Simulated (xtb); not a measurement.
**CH7BSi2 (SMILES BC1[SiH2][SiH2]1) at GFN2-xTB**

Wanted: a geometry optimisation of CH7BSi2. 

The results are computed with xtb 6.7.1.

6 further runs of the same task are left out: 6 set aside as unsound or not needed.

## Step 1: The structure to begin with

CH7BSi2 has 11 atoms, charge 0, and is taken as a singlet. SMILES: `BC1[SiH2][SiH2]1`. Geometry: relaxed at GFN2-xTB. The run starts from this shape.

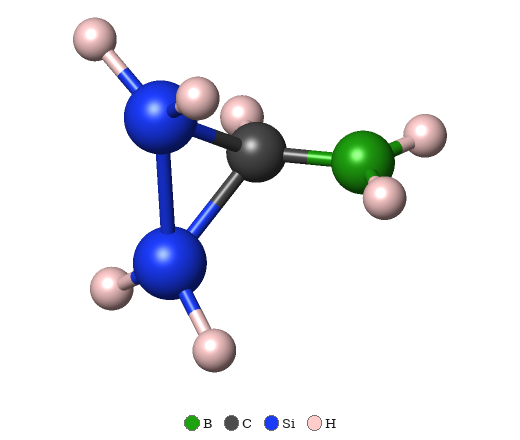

Viewed from a chosen angle; boron green, carbon dark grey, silicon blue, hydrogen pink.

## Step 2: A geometry optimisation at GFN2-xTB

Input file struc.xyz:

```xyz
11
CH7BSi2
B     -0.92417000     1.44961000    -0.20875000
C     -0.61999000    -0.03819000    -0.21935000
Si     0.34457000    -0.85192000     1.26798000
Si     1.13834000    -0.62962000    -0.84672000
H     -1.94602000     1.86872000    -0.60927000
H     -0.12440000     2.20768000     0.20224000
H     -1.41545000    -0.68221000    -0.59164000
H     -0.27250000    -2.07958000     1.77255000
H      0.69500000     0.02533000     2.38145000
H      2.05452000     0.41702000    -1.29157000
H      1.07009000    -1.68684000    -1.85692000
```

On the command line:

```
$ xtb struc.xyz --gfn 2 -o vtight -c 0 -P 1 | tee run.log
```

Log:

```text
* xtb version 6.7.1
   ID    Z sym.   atoms
    1    5 B      1
    2    6 C      2
    3   14 Si     3, 4
    4    1 H      5-11

           -------------------------------------------------
          |                Calculation Setup                |
           -------------------------------------------------

          program call               : xtb struc.xyz --gfn 2 -o vtight -c 0 -P 1
          coordinate file            : struc.xyz
          omp threads                :                     1

           -------------------------------------------------
          |                 G F N 2 - x T B                 |
           -------------------------------------------------

      * Hamiltonian:
        H0-scaling (s, p, d)           1.850000    2.230000    2.230000
        zeta-weighting                 0.500000
      * Dispersion:
        s8                             2.700000
        a1                             0.520000
        a2                             5.000000
        s9                             5.000000
      * Repulsion:
        kExp                           1.500000    1.000000
        rExp                           1.000000
      * Coulomb:
        alpha                          2.000000
        third order                    shell-resolved
        anisotropic                    true
        a3                             3.000000
        a5                             4.000000
        cn-shift                       1.200000
        cn-exp                         4.000000
        max-rad                        5.000000

          ...................................................
          :                      SETUP                      :
          :.................................................:
          :  # basis functions                  35          :
          :  # atomic orbitals                  33          :
          :  # shells                           17          :
          :  # electrons                        22          :
          :  max. iterations                   250          :
          :  Hamiltonian                  GFN2-xTB          :
          :  restarted?                      false          :
          :  GBSA solvation                  false          :
          :  PC potential                    false          :
          :  electronic temp.          300.0000000     K    :
          :  accuracy                    1.0000000          :
          :  -> integral cutoff          0.2500000E+02      :
          :  -> integral neglect         0.1000000E-07      :
          :  -> SCF convergence          0.1000000E-05 Eh   :
          :  -> wf. convergence          0.1000000E-03 e    :
          :  Broyden damping             0.4000000          :
          :  net charge                          0          :
          :  unpaired electrons                  0          :
          ...................................................

 iter      E             dE          RMSdq      gap      omega  full diag
   1    -10.2231856 -0.102232E+02  0.905E+00    3.04       0.0  T
   2    -10.3915999 -0.168414E+00  0.573E+00    1.91       1.0  T
   3    -10.3928583 -0.125845E-02  0.336E+00    2.73       1.0  T
[... 10 lines of this table left out ...]
  14    -10.4391115  0.413038E-09  0.338E-04    2.70      89.2  T

   *** convergence criteria satisfied after 14 iterations ***

         #    Occupation            Energy/Eh            Energy/eV
      -------------------------------------------------------------
         1        2.0000           -0.7627177             -20.7546
       ...           ...                  ...                  ...
         5        2.0000           -0.4386232             -11.9355
         6        2.0000           -0.4274009             -11.6302
         7        2.0000           -0.4272221             -11.6253
[... 8 lines of this table left out ...]
        16                         -0.1571374              -4.2759
       ...                                ...                  ...
        33                          1.0699692              29.1153
      -------------------------------------------------------------
                  HL-Gap            0.0991684 Eh            2.6985 eV
             Fermi-level           -0.2788101 Eh           -7.5868 eV

 SCC (total)                   0 d,  0 h,  0 min,  0.007 sec
 SCC setup                      ...        0 min,  0.000 sec (  1.774%)
 Dispersion                     ...        0 min,  0.000 sec (  0.567%)
 classical contributions        ...        0 min,  0.000 sec (  0.211%)
 integral evaluation            ...        0 min,  0.001 sec ( 14.247%)
 iterations                     ...        0 min,  0.004 sec ( 54.503%)
 molecular gradient             ...        0 min,  0.002 sec ( 27.295%)
 printout                       ...        0 min,  0.000 sec (  1.292%)

[... 3 lines left out ...]
         :: total energy             -10.318253273957 Eh    ::
[... 39 lines left out ...]
          :   energy convergence         0.1000000E-06 Eh   :
          :   grad. convergence          0.2000000E-03 Eh/α :
[... 26 lines left out ...]
 * total energy  :   -10.3182533 Eh     change       -0.6974616E-09 Eh
[... 18 lines left out ...]
 * total energy  :   -10.3182537 Eh     change       -0.4164920E-06 Eh
[... 18 lines left out ...]
 * total energy  :   -10.3182540 Eh     change       -0.3002656E-06 Eh
[... 18 lines left out ...]
 * total energy  :   -10.3182542 Eh     change       -0.1884436E-06 Eh
[... 18 lines left out ...]
 * total energy  :   -10.3182547 Eh     change       -0.4959912E-06 Eh
[... 16 lines left out ...]
 * total energy  :   -10.3182551 Eh     change       -0.4713742E-06 Eh
[... 18 lines left out ...]
 * total energy  :   -10.3182558 Eh     change       -0.6173611E-06 Eh
[... 18 lines left out ...]
 * total energy  :   -10.3182562 Eh     change       -0.4310373E-06 Eh
[... 18 lines left out ...]
 * total energy  :   -10.3182564 Eh     change       -0.2073510E-06 Eh
[... 17 lines left out ...]
 * total energy  :   -10.3182565 Eh     change       -0.1313898E-06 Eh
[... 17 lines left out ...]
 * total energy  :   -10.3182566 Eh     change       -0.9651500E-07 Eh
[... 4 lines left out ...]
   *** GEOMETRY OPTIMIZATION CONVERGED AFTER 11 ITERATIONS ***
[... 2 lines left out ...]
 total energy gain   :        -0.0000034 Eh       -0.0021 kcal/mol
[... 15 lines left out ...]
 final structure:
[... 39 lines left out ...]
          |                Final Singlepoint                |
[... 18 lines left out ...]
          :  -> SCF convergence          0.1000000E-05 Eh   :
          :  -> wf. convergence          0.1000000E-03 e    :
[... 10 lines left out ...]
   *** convergence criteria satisfied after 3 iterations ***
[... 16 lines left out ...]
 SCC (total)                   0 d,  0 h,  0 min,  0.004 sec
 SCC setup                      ...        0 min,  0.000 sec (  2.132%)
 Dispersion                     ...        0 min,  0.000 sec (  0.649%)
 classical contributions        ...        0 min,  0.000 sec (  0.229%)
 integral evaluation            ...        0 min,  0.001 sec ( 20.502%)
 iterations                     ...        0 min,  0.001 sec ( 30.395%)
 molecular gradient             ...        0 min,  0.002 sec ( 44.400%)
 printout                       ...        0 min,  0.000 sec (  1.479%)

         :::::::::::::::::::::::::::::::::::::::::::::::::::::
         ::                     SUMMARY                     ::
         :::::::::::::::::::::::::::::::::::::::::::::::::::::
         :: total energy             -10.318256630982 Eh    ::
         :: gradient norm              0.000032180055 Eh/a0 ::
         :: HOMO-LUMO gap              2.698738363741 eV    ::
         ::.................................................::
         :: SCC energy               -10.439152539788 Eh    ::
         :: -> isotropic ES            0.043271346009 Eh    ::
         :: -> anisotropic ES          0.002099421731 Eh    ::
         :: -> anisotropic XC          0.003717795640 Eh    ::
         :: -> dispersion             -0.007270995198 Eh    ::
         :: repulsion energy           0.120895908807 Eh    ::
         :: add. restraining           0.000000000000 Eh    ::
         :: total charge              -0.000000000000 e     ::
         :::::::::::::::::::::::::::::::::::::::::::::::::::::

           -------------------------------------------------
          |                Property Printout                |
           -------------------------------------------------

    * Orbital Energies and Occupations

         #    Occupation            Energy/Eh            Energy/eV
      -------------------------------------------------------------
         1        2.0000           -0.7627155             -20.7545
         2        2.0000           -0.6353191             -17.2879
         3        2.0000           -0.5201656             -14.1544
[... 18 lines of this table left out ...]
        22                         -0.0475171              -1.2930
       ...                                ...                  ...
        33                          1.0702117              29.1219
      -------------------------------------------------------------
                  HL-Gap            0.0991768 Eh            2.6987 eV
             Fermi-level           -0.2787764 Eh           -7.5859 eV

     #   Z          covCN         q      C6AA      α(0)
     1   5 B        2.787     0.221    17.993     7.091
     2   6 C        3.557    -0.284    27.499     7.653
     3  14 Si       3.660     0.359   100.977    19.261
[... 7 lines of this table left out ...]
    11   1 H        0.918    -0.096     5.429     3.644

 Mol. C6AA /au·bohr⁶  :       2084.840874
 Mol. C8AA /au·bohr⁸  :      78491.093828
 Mol. α(0) /au        :         78.844453

Wiberg/Mayer (AO) data.
largest (>0.10) Wiberg bond orders for each atom

 ---------------------------------------------------------------------------
     #   Z sym  total        # sym  WBO       # sym  WBO       # sym  WBO
 ---------------------------------------------------------------------------
     1   5 B    3.318 --     2 C    1.222     6 H    0.971     5 H    0.967
     2   6 C    3.945 --     1 B    1.222     7 H    0.977     3 Si   0.822
                             4 Si   0.817
     3  14 Si   3.647 --     4 Si   0.929     9 H    0.868     8 H    0.864
                             2 C    0.822
     4  14 Si   3.645 --     3 Si   0.929    10 H    0.868    11 H    0.865
                             2 C    0.817
     5   1 H    0.984 --     1 B    0.967
     6   1 H    0.978 --     1 B    0.971
     7   1 H    1.000 --     2 C    0.977
     8   1 H    0.991 --     3 Si   0.864
     9   1 H    0.991 --     3 Si   0.868
    10   1 H    0.991 --     4 Si   0.868
    11   1 H    0.991 --     4 Si   0.865
 ---------------------------------------------------------------------------

Topologies differ in total number of bonds
Writing topology from bond orders to xtbtopo.mol

molecular dipole:
                 x           y           z       tot (Debye)
 q only:        0.843      -0.834       0.234
   full:        0.582      -0.675       0.155       2.300
molecular quadrupole (traceless):
                xx          xy          yy          xz          yz          zz
 q only:        1.064      -0.656      -1.802       0.014      -0.501       0.738
  q+dip:        0.219       1.891      -1.837      -0.341       0.337       1.617
   full:        0.185       1.328      -2.021      -0.591       0.087       1.836

           -------------------------------------------------
          |                Geometry Summary                 |
           -------------------------------------------------

      molecular mass/u    :       86.0483466
   center of mass at/Å    :        0.2835104      -0.3054589       0.0773778
  moments of inertia/u·Å² :        0.1019340E+03   0.1139344E+03   0.1875072E+03
rotational constants/cm⁻¹ :        0.1653779E+00   0.1479591E+00   0.8990393E-01

 * 9 selected distances

     #   Z          #   Z                                           value/Å
     1   5 B        2   6 C                                       1.5187185
     3  14 Si       4  14 Si                                      2.2694790 (max)
     1   5 B        5   1 H                                       1.1746344
     1   5 B        6   1 H                                       1.1759203
     2   6 C        7   1 H                                       1.0891022 (min)
     3  14 Si       8   1 H                                       1.4637612
     3  14 Si       9   1 H                                       1.4602173
     4  14 Si      10   1 H                                       1.4602673
     4  14 Si      11   1 H                                       1.4638194

 * 5 distinct bonds (by element types)

   Z      Z             #   av. dist./Å        max./Å        min./Å
   1 H    5 B           2     1.1752773     1.1759203     1.1746344
   1 H    6 C           1     1.0891022     1.0891022     1.0891022
   5 B    6 C           1     1.5187185     1.5187185     1.5187185
   1 H   14 Si          4     1.4620163     1.4638194     1.4602173
  14 Si  14 Si          1     2.2694790     2.2694790     2.2694790

optimized geometry written to: xtbopt.xyz

           -------------------------------------------------
          | TOTAL ENERGY              -10.318256630982 Eh   |
          | GRADIENT NORM               0.000032180055 Eh/α |
          | HOMO-LUMO GAP               2.698738363741 eV   |
           -------------------------------------------------

------------------------------------------------------------------------
------------------------------------------------------------------------
 total:
 * wall-time:     0 d,  0 h,  0 min,  0.082 sec
 *  cpu-time:     0 d,  0 h,  0 min,  0.082 sec
 * ratio c/w:     1.000 speedup
 SCF:
 * wall-time:     0 d,  0 h,  0 min,  0.007 sec
 *  cpu-time:     0 d,  0 h,  0 min,  0.007 sec
 * ratio c/w:     1.000 speedup
 ANC optimizer:
 * wall-time:     0 d,  0 h,  0 min,  0.064 sec
 *  cpu-time:     0 d,  0 h,  0 min,  0.064 sec
 * ratio c/w:     1.000 speedup
```

Standard error:

```text
normal termination of xtb
```

Run time: 0.11 s. Hardware: 1 thread of Intel Xeon at 2.70GHz, shared host.

Steps, from the record of the run:

```csv
step,energy from the first frame kept (eV)
0,0.0000
1,0.0000
2,0.0000
3,0.0000
4,0.0000
5,-0.0001
6,-0.0001
7,-0.0001
8,-0.0001
9,-0.0001
10,-0.0001
```

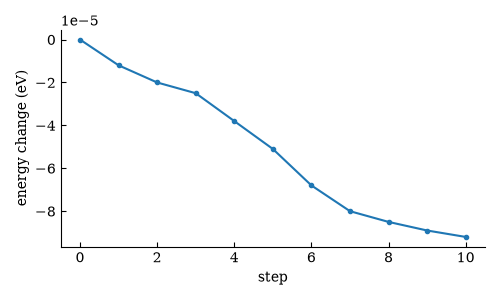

Energy along the run.

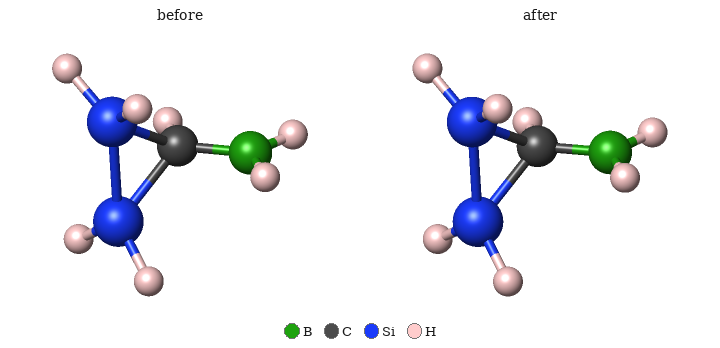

Before and after, at one scale.

After the run. Bond lengths: B1–C2 1.519 Å, C2–Si3 1.953 Å, C2–Si4 1.955 Å, Si3–Si4 2.269 Å, B1–H5 1.175 Å, B1–H6 1.176 Å, C2–H7 1.089 Å, Si3–H8 1.464 Å, Si3–H9 1.460 Å, Si4–H10 1.460 Å, Si4–H11 1.464 Å. Some angles: B1–C2–Si3 119.6°, B1–C2–Si4 119.2°, Si3–C2–Si4 71.0°, C2–Si3–Si4 54.5°, C2–Si4–Si3 54.5°, B1–C2–H7 115.8°, Si3–C2–H7 111.9°, Si4–C2–H7 111.7°, C2–B1–H5 121.4°, C2–B1–H6 119.9°.

## Step 3: Summary of results

At GFN2-xTB:

```
                      quantity          value
       total energy at the end   -10.31826 Eh
                 dipole moment         2.30 D
                   HOMO energy       -8.94 eV
                   LUMO energy       -6.24 eV
                 HOMO–LUMO gap        2.70 eV
             dispersion energy  -19.09 kJ/mol
mean polarisability (D4 model)     78.8 bohr³
```

What this shows: At the final geometry: Bond lengths: B1–C2 1.519 Å, C2–Si3 1.953 Å, C2–Si4 1.955 Å, Si3–Si4 2.269 Å, B1–H5 1.175 Å, B1–H6 1.176 Å, C2–H7 1.089 Å, Si3–H8 1.464 Å, Si3–H9 1.460 Å, Si4–H10 1.460 Å, Si4–H11 1.464 Å. Some angles: B1–C2–Si3 119.6°, B1–C2–Si4 119.2°, Si3–C2–Si4 71.0°, C2–Si3–Si4 54.5°, C2–Si4–Si3 54.5°, B1–C2–H7 115.8°, Si3–C2–H7 111.9°, Si4–C2–H7 111.7°, C2–B1–H5 121.4°, C2–B1–H6 119.9°. The optimisation took 11 steps and changed the energy by -0.000 eV. Mulliken charges run from -0.28 on C2 to +0.36 on Si4.
